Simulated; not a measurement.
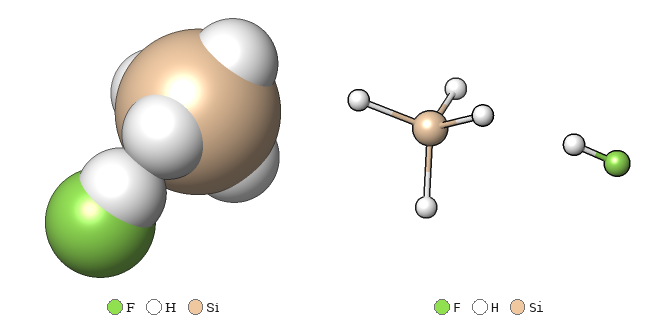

Two views of one molecule.

The geometry was computed by an optimisation with PBE0-D4/def2-TZVP.

Identify the structure.

It has 7 atoms: 1 fluorine, 5 hydrogen and 1 silicon (FH5Si). SMILES: `F.[SiH4]`. Judged by distances it falls into 2 fragments: HF, SiH4. It has no ring. Among its groups: Si–H bond. The point group is Cs. Coordination: 1 Si tetrahedral.

Cost: the PBE0-D4/def2-TZVP relaxation behind this (7 atoms in its input) took 38 s of wall time on 2 threads of Arm Neoverse N1. The host was shared, and the program was a development build.
